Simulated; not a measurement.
# H-type TaSe2 bilayer (3R stacking) in a perpendicular field

What dipole does a perpendicular field induce in the H-type TaSe2 bilayer (3R stacking)? A positive field points along +c.

Main program and level: unnamed code; plane-wave DFT, PBE-D4, built-in PAW, in the first sound run; inputs show where later runs differ.

### 1. Starting point

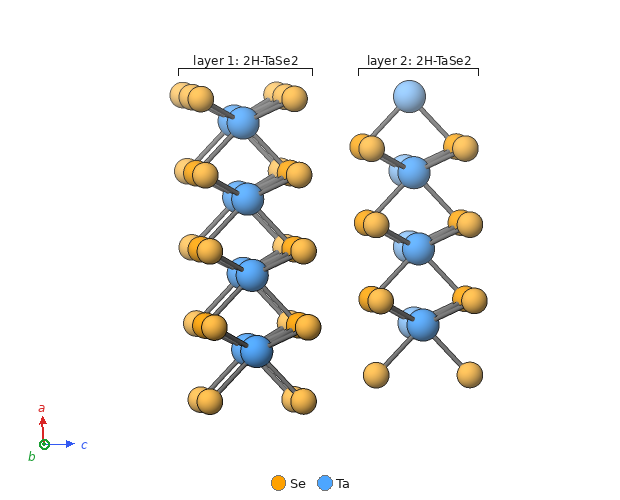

Start, viewed from the side, with the c axis across the page; selenium orange, tantalum blue. 3×1×1 cells are drawn. Some periodic images of atoms are drawn too.

The cell holds 6 atoms: 4 Se and 2 Ta. Its edges and angles: a = 3.470 Å, b = 3.470 Å, c = 52.235 Å, α = 90.0°, β = 90.0°, γ = 120.0°. Regions: layer 1: 2H-TaSe2, 3 atoms (2 Se and 1 Ta); layer 2: 2H-TaSe2, 3 atoms (2 Se and 1 Ta). Vacuum lies along c.

### 2. Relaxing the slab

The starting cell is a guess, so the in-plane lattice and the atoms are relaxed first, with the slab cut off from its images along the normal.

input.yaml reads:

```yaml
crystal:
  lattice:
    - [3.47, 0.0, 0.0]
    - [-1.735, 3.0051081511, 0.0]
    - [0.0, 0.0, 52.2353743538]
  atoms:
    - { symbol: Se, position: [0.3333333333, 0.6666666667, 0.3981975865] }
    - { symbol: Ta, position: [0.0, 0.0, 0.4342621043], spin: 1.0 }
    - { symbol: Se, position: [0.3333333333, 0.6666666667, 0.4703266221] }
    - { symbol: Se, position: [0.6666666667, 0.3333333333, 0.5296733779] }
    - { symbol: Ta, position: [0.3333333333, 0.6666666667, 0.5657378957], spin: -1.0 }
    - { symbol: Se, position: [0.6666666667, 0.3333333333, 0.6018024135] }
  periodic: [true, true, false]
magnetization:
  spin_polarized: true
kpoints:
  mp_grid: { grid: [12, 12, 1] }
hamiltonian:
  xc: pbe
  dispersion: d4
scf:
  occupations: { method: fermi_dirac, width: 0.05 }
  convergence: { dr2_threshold: 1.0e-09 }
relax:
  f_tol: 0.004
  max_steps: 90
  cell: {}
output:
  write_potential: true
  write_density: true
  volumetric_format: npy
```

The run is started by

```
> dft run input.yaml --threads 4 --pin off --max-ram 12288MiB --backend cpu --events-out ev --progress --plain --runs-dir out
```

Numbers of over 12 decimals in the logs are rounded to 6 here.

The log of the run:

```text
Warning: relax.cell: scf.convergence.dr2_threshold = 1e-9 eV is looser than the 1.40905046054e-10 eV advised for a relaxation that steers and ends on the stress (1e-10 eV for each atom of the cell: 6, times the square of relax.cell.stress_2d_tol = 0.05 N/m over 20.6 Å (the atoms' height at the walk's start and 5 Å past either face), 2.423e-2 GPa, over a crystal's default 0.05). What an SCF threshold leaves in a stress goes as its square root, and in the free energy as the threshold itself, and one threshold admits the most on a small cell: [figures from the program's tests cut] Set scf.convergence.dr2_threshold to 1.40905046054e-10 eV or tighter. [rest of the remark cut]
Engine: dft, x86_64-unknown-linux-gnu
Pseudopotentials: kind: paw
Pseudopotential: Se, paw, valence charge 16, recommended cutoff 420 eV (normal), Se.paw
Pseudopotential: Ta, paw, valence charge 13, recommended cutoff 420 eV (normal), Ta.paw
Functional definition: PBE
  parameter kappa = 0.804
  parameter beta = 0.066725
  exchange = pbe_x(kappa = kappa, mu = beta*pi^2/3)
  correlation = pbe_c(beta = beta)
Crystal: 6 atoms, lattice volume = 544.696 Å³
Basis set: ecut = 420 eV, 10609 PW (Γ), exchange–correlation on 48×48×720 points (8 copies of the dense FFT grid, shifted against one another)
Bands: 56, of which v1, the nominal top of the filled ones, is band 45 counted from 1 (44 counted from 0)
Symmetry: 6 space group operations
Space group: P3m1 (ITA 156), of the structure as read, at distance tolerance 8.2e-5 Å
Magnetic group: BNS 156.49 (UNI 1279), of the structure as read, at distance tolerance 8.2e-5 Å
k-points: 19 of 144 (time reversal used)
Non-local potential: Se, projectors of the file, l = 0: 2, l = 1: 2, l = 2: 3, l = 3: 1
Non-local potential: Ta, projectors of the file, l = 0: 3, l = 1: 2, l = 2: 2, l = 3: 1
PAW form: soft (Blöchl's): semilocal exchange-correlation on the pseudo side does not see the compensation charge
PAW one-centre angular grid: Se, 590 points (default); XC on 64 Gauss nodes
PAW one-centre angular grid: Ta, 590 points (default); XC on 64 Gauss nodes
Initial density: superposition of atomic densities (neutral atoms: chi_scale 0, normalization atom)
Starting moments: Σ|m| = 2 μB on 2 of 6 sites
Starting magnetic order: compensated ferrimagnet; no operation exchanges its spin sublattices
Initial wavefunctions: pseudopotential atomic-orbital guess
Functional: x = pbe(κ = 0.804, μ = 0.219515), c = pbe(β = 0.066725)
iter 1 solved again at ethr=2.86e-3 eV; its pass at ethr=3.10e-3 eV (dr2=2.57e0 eV) is discarded
SCF iter   1: F=—  HF=-41747.055357 eV  |F-HF|=—  |Δ(HF+E_count)|=         —  Δρ=9.43e-3 (↑9.43e-3 ↓9.43e-3)  dr2=2.56e0  dr2_m=4.97e-2  M=-0.001 μB ∫|m|=1.636 μB  β_m=0.30  ethr=2.86e-3  ⟨swp⟩=1.9  Hψ=13325  notcnv=0
Mixer restart at iter 1: flushing history
preconditioner: auto → LDOS  [metal: Δε(μ)=0.102 eV  Ē_g=8.305 eV  σ=0.050 eV  W_gap=0.46  n_scr=32 (ndim 8)  ℏωp=9.3 eV  f_vac=0.724  D(μ)=2.55/eV (n_scr^D=14)]
spin=Collinear: LDOS preconditioning applied to the charge; magnetization (m = ρ↑ − ρ↓) channel mixes plain (no charge-response kernel on spin).
SCF iter   2: F=—  HF=-41746.556372 eV  |F-HF|=—  |Δ(HF+E_count)|=   4.99e-1  Δρ=6.27e-3 (↑6.27e-3 ↓6.27e-3)  dr2=9.54e-1  dr2_m=2.59e-2  M=-0.002 μB ∫|m|=1.595 μB  β_m=0.51  ethr=2.85e-3  ⟨swp⟩=3.0  Hψ=3160  notcnv=0
SCF iter   3: F=—  HF=-41746.375968 eV  |F-HF|=—  |Δ(HF+E_count)|=   1.80e-1  Δρ=1.77e-3 (↑1.77e-3 ↓1.77e-3)  dr2=3.10e-2  dr2_m=3.25e-3  M=-0.005 μB ∫|m|=1.485 μB  β_m=0.60  ethr=1.06e-3  ⟨swp⟩=3.9  Hψ=4197  notcnv=0  defer=54
SCF iter   4: F=—  HF=-41746.396156 eV  |F-HF|=—  |Δ(HF+E_count)|=         —  Δρ=8.57e-4 (↑8.57e-4 ↓8.50e-4)  dr2=1.79e-3  dr2_m=3.03e-3  M=-0.007 μB ∫|m|=1.330 μB  β_m=0.60  ethr=3.45e-5  ⟨swp⟩=3.0  Hψ=4000  notcnv=0  defer=64
SCF iter   5: F=—  HF=-41746.397884 eV  |F-HF|=—  |Δ(HF+E_count)|=   1.73e-3  Δρ=4.41e-4 (↑4.40e-4 ↓4.41e-4)  dr2=1.86e-4  dr2_m=8.86e-4  M=-0.009 μB ∫|m|=1.297 μB  β_m=0.80  ethr=1.99e-6  ⟨swp⟩=3.1  Hψ=3896  notcnv=0  defer=64
SCF iter   6: F=—  HF=-41746.398861 eV  |F-HF|=—  |Δ(HF+E_count)|=   9.77e-4  Δρ=1.67e-4 (↑1.67e-4 ↓1.67e-4)  dr2=1.77e-5  dr2_m=1.34e-4  M=-0.011 μB ∫|m|=1.241 μB  β_m=0.80  ethr=2.07e-7  ⟨swp⟩=3.4  Hψ=4719  notcnv=0  defer=64
SCF iter   7: F=—  HF=-41746.399031 eV  |F-HF|=—  |Δ(HF+E_count)|=   1.70e-4  Δρ=9.70e-5 (↑9.49e-5 ↓9.70e-5)  dr2=1.39e-5  dr2_m=4.42e-5  M=-0.013 μB ∫|m|=1.211 μB  β_m=0.90  ethr=1.97e-8  ⟨swp⟩=4.0  Hψ=5253  notcnv=0  defer=64
SCF iter   8: F=—  HF=-41746.399225 eV  |F-HF|=—  |Δ(HF+E_count)|=   1.94e-4  Δρ=4.23e-5 (↑4.18e-5 ↓4.23e-5)  dr2=6.27e-6  dr2_m=7.73e-6  M=-0.016 μB ∫|m|=1.157 μB  β_m=0.95  ethr=1.54e-8  ⟨swp⟩=4.0  Hψ=5188  notcnv=0  defer=64
SCF iter   9: F=—  HF=-41746.399271 eV  |F-HF|=—  |Δ(HF+E_count)|=   4.54e-5  Δρ=2.48e-5 (↑2.34e-5 ↓2.48e-5)  dr2=2.66e-6  dr2_m=2.63e-6  M=-0.018 μB ∫|m|=1.136 μB  β_m=0.98  ethr=6.97e-9  ⟨swp⟩=4.1  Hψ=4964  notcnv=0  defer=64
SCF iter  10: F=—  HF=-41746.399289 eV  |F-HF|=—  |Δ(HF+E_count)|=   1.89e-5  Δρ=1.16e-5 (↑1.13e-5 ↓1.16e-5)  dr2=3.22e-7  dr2_m=6.12e-7  M=-0.021 μB ∫|m|=1.117 μB  β_m=0.94  ethr=2.95e-9  ⟨swp⟩=4.4  Hψ=5284  notcnv=0  defer=64
SCF iter  11: F=—  HF=-41746.399292 eV  |F-HF|=—  |Δ(HF+E_count)|=   2.86e-6  Δρ=3.75e-6 (↑3.75e-6 ↓3.66e-6)  dr2=1.12e-7  dr2_m=5.87e-8  M=-0.022 μB ∫|m|=1.107 μB  β_m=0.94  ethr=3.58e-10  ⟨swp⟩=4.9  Hψ=5753  notcnv=0  defer=64
SCF iter  12: F=—  HF=-41746.399292 eV  |F-HF|=—  |Δ(HF+E_count)|=   2.11e-7  Δρ=2.13e-6 (↑2.13e-6 ↓2.03e-6)  dr2=6.06e-8  dr2_m=1.86e-8  M=-0.022 μB ∫|m|=1.105 μB  β_m=0.97  ethr=1.25e-10  ⟨swp⟩=3.6  Hψ=4780  notcnv=0  defer=64
SCF iter  13: F=—  HF=-41746.399293 eV  |F-HF|=—  |Δ(HF+E_count)|=   8.93e-8  Δρ=1.65e-6 (↑1.65e-6 ↓1.58e-6)  dr2=3.61e-8  dr2_m=1.24e-8  M=-0.023 μB ∫|m|=1.104 μB  β_m=0.98  ethr=6.74e-11  ⟨swp⟩=3.1  Hψ=3829  notcnv=0  defer=64
SCF iter  14: F=—  HF=-41746.399293 eV  |F-HF|=—  |Δ(HF+E_count)|=   5.40e-8  Δρ=1.09e-6 (↑1.02e-6 ↓1.09e-6)  dr2=2.06e-8  dr2_m=4.47e-9  M=-0.024 μB ∫|m|=1.105 μB  β_m=0.99  ethr=4.02e-11  ⟨swp⟩=3.1  Hψ=4328  notcnv=0  defer=64
SCF iter  15: F=—  HF=-41746.399293 eV  |F-HF|=—  |Δ(HF+E_count)|=   2.17e-8  Δρ=7.19e-7 (↑5.49e-7 ↓7.19e-7)  dr2=4.97e-9  dr2_m=1.31e-9  M=-0.024 μB ∫|m|=1.105 μB  β_m=0.94  ethr=2.29e-11  ⟨swp⟩=3.6  Hψ=5075  notcnv=0  defer=64
[...]
relax step   5: F+E_penalty+E_count = -41747.60782909 eV  Δ(F+E_penalty+E_count) = -3.789e-3 eV  max|allowed force component| = 5.252e-2 eV/Å  Δτ_max = 0.0457 Å  P = -0.139 N/m  Ω = 535.603 Å³  energy of the carried Pulay correction = +2.990e-4 eV  fix = [c, alpha, beta]  reactions: c -0.000 N/m  (11 SCF iters, accepted)
[...]
relax step   6: F+E_penalty+E_count = -41747.60851890 eV  Δ(F+E_penalty+E_count) = -6.898e-4 eV  max|allowed force component| = 1.151e-2 eV/Å  Δτ_max = 0.0209 Å  P = +0.004 N/m  Ω = 534.737 Å³  energy of the carried Pulay correction = +3.278e-4 eV  fix = [c, alpha, beta]  reactions: c +0.000 N/m  (9 SCF iters, accepted)
[...]
relax step   7: F+E_penalty+E_count = -41747.60854195 eV  Δ(F+E_penalty+E_count) = -2.305e-5 eV  max|allowed force component| = 5.218e-4 eV/Å  Δτ_max = 0.0035 Å  P = -0.003 N/m  Ω = 534.913 Å³  energy of the carried Pulay correction = +3.219e-4 eV  fix = [c, alpha, beta]  reactions: c -0.000 N/m  (6 SCF iters, accepted)
Initial wavefunctions: pseudopotential atomic-orbital guess (no wavefunctions were taken with the density)
iter 1 solved again at ethr=1.63e-7 eV; its pass at ethr=3.10e-3 eV (dr2=1.47e-4 eV) is discarded
SCF iter   1: F=—  HF=-41747.608288 eV  |F-HF|=—  |Δ(HF+E_count)|=         —  Δρ=5.13e-6 (↑5.13e-6 ↓5.13e-6)  dr2=7.19e-8  dr2_m=1.23e-10  M=-0.000 μB ∫|m|=0.000 μB  β_m=0.65  ethr=1.63e-7  ⟨swp⟩=6.9  Hψ=19794  notcnv=0
eigensolver tolerance schedule: the retry pair's looser diagonalisation over-reported the residual by 2044.53 of it (diagonalisation noise at 0.12 of the residual, at the tolerance the schedule requests for it); recorded, not acted on — ethr = c·dr2/N_el stays at c = 1.0e-1
spin=Collinear: LDOS preconditioning applied to the charge; magnetization (m = ρ↑ − ρ↓) channel mixes plain (no charge-response kernel on spin).
SCF iter   2: F=—  HF=-41747.608180 eV  |F-HF|=—  |Δ(HF+E_count)|=   1.08e-4  Δρ=1.91e-6 (↑1.91e-6 ↓1.91e-6)  dr2=1.16e-8  dr2_m=7.15e-11  M=-0.000 μB ∫|m|=0.000 μB  β_m=0.52  ethr=7.99e-11  ⟨swp⟩=5.2  Hψ=6792  notcnv=0
SCF iter   3: F=—  HF=-41747.608180 eV  |F-HF|=—  |Δ(HF+E_count)|=   1.42e-8  Δρ=7.34e-7 (↑7.34e-7 ↓7.34e-7)  dr2=1.41e-9  dr2_m=4.67e-11  M=-0.000 μB ∫|m|=0.000 μB  β_m=0.59  ethr=1.29e-11  ⟨swp⟩=3.1  Hψ=4443  notcnv=0
SCF iter   4: F=-41747.608180 eV  HF=-41747.608180 eV  |F-HF|=1.62e-9  |Δ(HF+E_count)|=   6.59e-9  Δρ=1.12e-7 (↑1.11e-7 ↓1.12e-7)  dr2=5.39e-11  dr2_m=1.34e-11  M=-0.000 μB ∫|m|=0.000 μB  ethr=1.11e-12  ⟨swp⟩=15.3  Hψ=17347  notcnv=0
the starting moments were not kept: the SCF closed with an absolute magnetisation of 4.9e-5 μB, where they sum to 2 μB in size (2 sites). That is at most 0.1 of that sum. Measured as dr2_m measures the in/out step, that magnetisation stands 1.5e-10 eV from none, at or under the dr2_threshold of 1.0e-9 eV: it is no larger than a step whose dr2_m would equal this threshold.
SCF 8 converged in 4 iterations: F = -41747.608180 eV  dr2 = 5.39e-11
relax step   8: F+E_penalty+E_count = -41747.60818045 eV  Δ(F+E_penalty+E_count) = +3.615e-4 eV  max|allowed force component| = 5.251e-4 eV/Å  Δτ_max = 0.0000 Å  P = -0.001 N/m  Ω = 534.913 Å³  fix = [c, alpha, beta]  reactions: c -0.000 N/m  stress off target by 1.09e-3 N/m on what of the cell is left free  SCF on the basis re-selected at this cell (its energy is not comparable with the rows above)  (4 SCF iters)
basis re-selected at this cell: Δ(F+E_penalty+E_count) = +3.615e-4 eV, ΔP = +0.002 N/m vs the last step (what re-selecting the basis moved, of the pressure what is left beyond the Pulay correction that the steps carried, after the strain that the cell walked since its last selection, with what the two solves' SCF thresholds leave and, on support functions, any second-order correction that the steps lacked; it is no m [...]
WARN: The output density's exchange-correlation potential varies sharply where the density is thin. Do not read a vacuum level from v_tot or v_xc, or from such a field of the output density. On a cell that repeats whose density bears no net charge and no dipole along the vacuum's axis use v_es (v_loc + v_h of the components); under efield.dipole_correction with no amplitude use v_es + v_field, which holds any externa [...]
SCF converged after 4 iterations
Magnetization: -0.0000 μB (45.0000 up, 45.0000 down)
Absolute magnetization: 0.0000 μB (∫|ρ↑−ρ↓|, with the PAW one-centre terms)
Spin contamination: 0.0000 ħ² per cell (⟨S²⟩ above its minimum at these occupations)
Per-site moments (μB) at R_I (Å): [(-3.378856550448902e-7, 1.074087), (-1.1767469464304372e-5, 1.071380), (-3.7516966406844073e-7, 1.071380), (2.5987761118311167e-7, 1.071627), (1.173368265841414e-5, 1.071627), (3.525702574638133e-7, 1.073307)]
Free energy (F): -41747.608180 eV
Harris-Foulkes:  -41747.608180 eV  (|F-HF|=1.62e-9)
Internal energy: -41747.569580 eV  (E = F + TS)
E sigma→0 (E₀):  -41747.588880 eV
Entropy (-TS):   -0.038600 eV (-6.433 meV/atom)
Fermi energy:    -5.390741 eV
--- Per-component energies (eV) ---
  E_band       = -3230.643100
  E_kinetic    = 1207.877185
  E_local      = -655507.539890  (includes V_loc(G=0)·N_el)
  E_nonlocal   = -2354.745990
  E_hartree    = 326788.201706
  E_xc         = -855.383605
  E_vxc        = -802.965190  (∫ρ·V_xc dr)
  E_paw        = -24438.009587  (= ΣΔE_a)
  E_vpaw       = 650.329103  (= ΣTr[D̂ρ^β])
  E_aug_tail   = -0.001977  (compensation charges beyond the density's cutoff)
  E_ewald      = 313413.943689
  E_disp       = -1.911111  (pairwise vdW)
  E_smearing   = -0.038600  (= −TS)
  E_closure    = -0.000000  (closes the sum)
  Σ components = -41747.608180   (vs F -41747.608180, Δ=0.00e0)
--- Forces (eV/Å), atoms counted from 1 ---
  atom   1  Se     0.00000000     0.00000000     0.00013244
  atom   2  Ta    -0.00000000     0.00000000     0.00052510
  atom   3  Se     0.00000000     0.00000000     0.00010499
  atom   4  Se     0.00000000     0.00000000    -0.00011186
  atom   5  Ta    -0.00000000     0.00000000    -0.00031216
  atom   6  Se     0.00000000     0.00000000    -0.00033846
  max |Σ_I F_I| component: 5.52e-8 eV/Å
--- 2D stress c σ (N/m, compression-positive) ---
       -0.001087       0.000000      -0.000000
        0.000000      -0.001087      -0.000000
       -0.000000      -0.000000      -0.000000
  P = ½ c Tr σ = -0.0011 N/m
--- Band table (eV; the first three rows and the last of 38) ---
  k-point 0 ↑: bands = [... 41 lower, -6.2459, -6.2076, -6.2076, -4.8872, -4.2954, -2.2273, -2.2273, -2.1288, ... 7 higher]
  k-point 1 ↑: bands = [... 41 lower, -6.3688, -6.2874, -6.0692, -4.9206, -4.4772, -2.3885, -2.3259, -2.2862, ... 7 higher]
  k-point 2 ↑: bands = [... 41 lower, -6.7488, -6.5520, -6.1528, -5.1061, -4.9510, -2.8080, -2.5293, -2.4347, ... 7 higher]
  k-point 18 ↓: bands = [... 41 lower, -8.1418, -7.1936, -7.1173, -4.7161, -4.7035, -3.1799, -3.1746, -1.8103, ... 7 higher]
  the weakly bound empty levels are not read free of the cell's end (no_gap_told)
--- Relaxed structure (7 steps of the walk, 6 accepted, 1 SCFs on fresh bases) ---
  F+E_penalty+E_count = -41747.60818045 eV   max|allowed force component| = 5.251e-4 eV/Å   (the final SCF, on the basis selected at the relaxed cell)
  cell:  # Å, volume = 534.9135 Å³
    - [3.438698, 0, 0]
    - [-1.719349, 2.978000204123, 0]
    - [0, 0, 52.2353743538]
  atoms:
    - { symbol: Se, position: [0.333333, 0.666667, 0.406804] }
    - { symbol: Ta, position: [-1.31602590637478e-17, -3.392348130790114e-17, 0.439058] }
    - { symbol: Se, position: [0.333333, 0.666667, 0.471117] }
    - { symbol: Se, position: [0.666667, 0.333333, 0.528890] }
    - { symbol: Ta, position: [0.333333, 0.666667, 0.560967] }
    - { symbol: Se, position: [0.666667, 0.333333, 0.593164] }
```

Run time: 3.3 min. Hardware: 4 threads of Intel Xeon Platinum 8488C (Sapphire Rapids), shared host; peak memory 1.7 GiB; 13 min of CPU time.

Step by step:

```tsv
step	energy less that of the first step (eV)	largest force component (eV/Å)	volume (Å³)
1	0.0000	2.4605	544.70
2	-1.1644	0.2275	537.75
3	-1.2047	0.0664	533.31
4	-1.1950	0.1678	535.72
5	-1.2085	0.0525	535.60
6	-1.2092	0.0115	534.74
7	-1.2092	0.0005	534.91
8*	-1.2089	0.0005	534.91
```

Relaxation steps marked * repeat the geometry before them on a plane-wave basis chosen anew for their cell, so energy and pressure can jump there. Relaxation step 4 was tried and not accepted.

The run keeps the 6 symmetry operations that it works with, so distortions that break them were not tested.

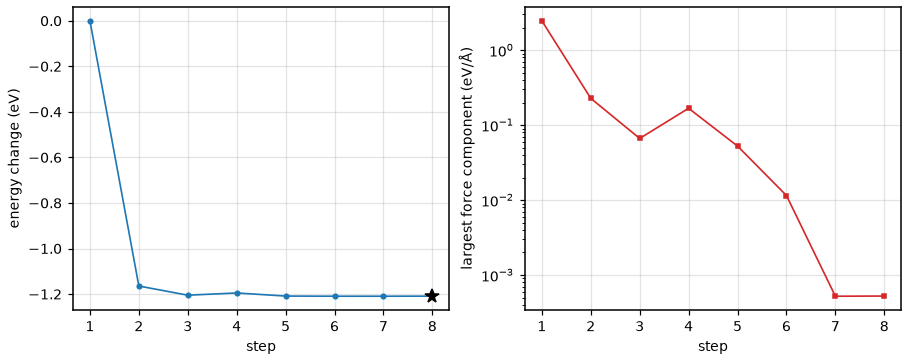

Energy and largest force along the relaxation. Stars mark steps on a basis chosen anew.

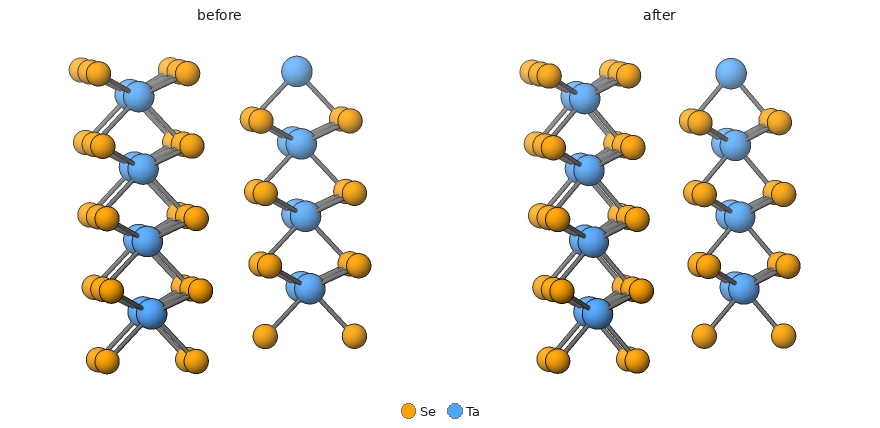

Before and after, at one scale.

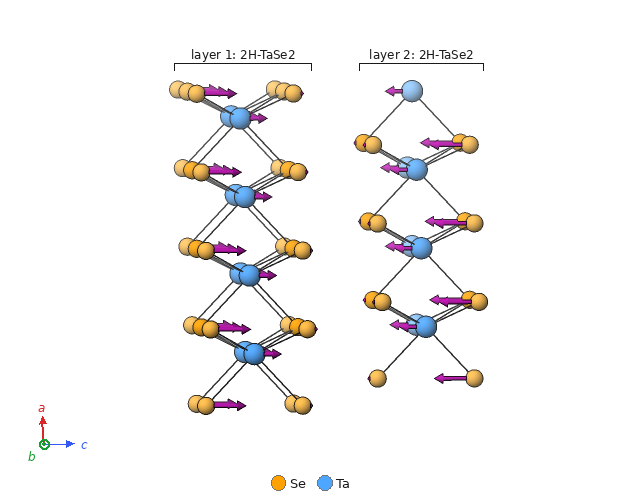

Displacements in the relaxation, exaggerated, measured against the changing cell; the longest in the cell stands for 0.45 Å. 3×1×1 cells are drawn. Some periodic images of atoms are drawn too.

```tsv
cell as run	before	after	change
a (Å)	3.470	3.439	-0.9 %
b (Å)	3.470	3.439	-0.9 %
```

The atoms that moved most (Å, along periodic axes as changes of fractional coordinates times the final cell, across vacuum about the mean position):

```tsv
atom	dx	dy	dz	length
Se6	0.000	0.000	-0.451	0.451
Se1	0.000	0.000	0.450	0.450
Ta2	0.000	0.000	0.251	0.251
Ta5	0.000	0.000	-0.249	0.249
Se3	0.000	0.000	0.041	0.041
Se4	0.000	0.000	-0.041	0.041
```

Final coordinates:

```xyz
6
Lattice="3.4387 0.0000 0.0000 -1.7193 2.9780 0.0000 0.0000 0.0000 52.2354" Properties=species:S:1:pos:R:3
Se    0.0000    1.9853   21.2496
Ta    0.0000    0.0000   22.9344
Se    0.0000    1.9853   24.6090
Se    1.7193    0.9927   27.6268
Ta    0.0000    1.9853   29.3023
Se    1.7193    0.9927   30.9842
```

Numbers from this step:

| Property | Result |
| --- | --- |
| energy at zero smearing | -41747.5889 eV |

The lattice constant a goes from 3.470 to 3.439 Å.

(Continued in part 2 of 4.)

[Logs are printed without paths, hosts, clocks, repeated set-up lines and the standing remarks that a program may print on its own settings, such as how far it seeks lower states.]

[Hosts, paths, dates, database ids (printed as entryN), source tags and the programs' standing remarks are cut or masked in the printed files.]

[Maps of the electrostatic potential energy from the program leave out the sawtooth potential of an applied field or a dipole correction, so their vacuum need not be flat; planar profiles and work functions include it.]
